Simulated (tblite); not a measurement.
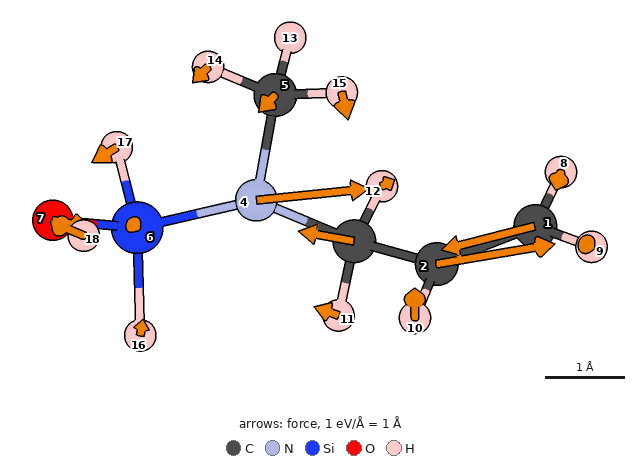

Starting geometry of C$_{4}$H$_{11}$NOSi with the computed forces as orange arrows. A ball-and-stick model, seen at a tilt.

All numbers below come from GFN2-xTB geometry optimisation, gas phase (tblite). 

> Is this structure relaxed? If not, where do the atoms go?

It isn't relaxed: the largest force vector, on a C atom, is 1.69 eV/Å. The final displacements have little in common with the starting forces (cosine between the two patterns 0.18). The largest move after the best rigid fit is that of an H atom, 0.47 Å. Largest moves by element: H 0.47 Å, O 0.23 Å, C 0.18 Å, N 0.15 Å, Si 0.12 Å. Some distances before and after: C–N 1.484 → 1.446 Å, C–C 1.346 → 1.319 Å, O–Si 1.644 → 1.625 Å, H–O 0.973 → 0.954 Å. Among the angles between lasting bonds that change: O–Si–H 111.6° → 99.8°, N–Si–H 108.4° → 117.2°, Si–O–H 113.3° → 120.5°. Among other motions, groups turn about O–Si by about 30°. The energy falls by 23.7 kJ/mol in 87 geometry steps. Cost: 0.98 s on 1 thread of Arm Neoverse N1, with other jobs on the host.
